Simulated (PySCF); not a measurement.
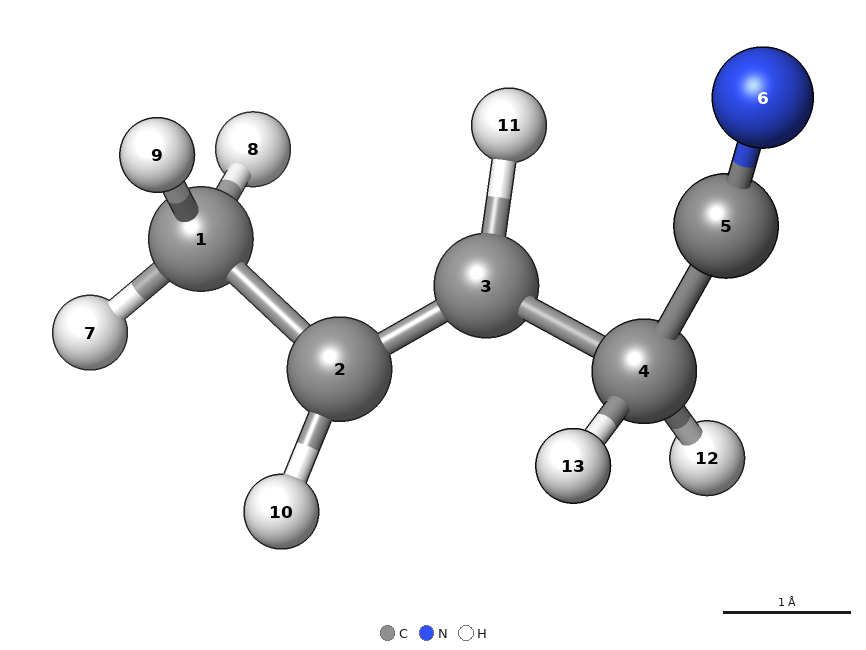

Numbered structure. Geometry: a distorted geometry made from a computed GFN2-xTB structure, not a minimum.

Give the bond lengths.

| bond | length (Å) | order |
| --- | --- | --- |
| C1–C2 | 1.610 | single |
| C1–H7 | 1.188 | single |
| C1–H8 | 1.081 | single |
| C1–H9 | 1.237 | single |
| C2–C3 | 1.337 | double |
| C2–H10 | 1.220 | single |
| C3–C4 | 1.610 | single |
| C3–H11 | 1.280 | single |
| C4–C5 | 1.495 | single |
| C4–H12 | 1.102 | single |
| C4–H13 | 1.123 | single |
| C5–N6 | 1.196 | triple |

Time and hardware: the PBE0/pcSseg-1 NMR shielding run behind this (13 atoms in its input) took 12 s on one thread (processor not recorded).
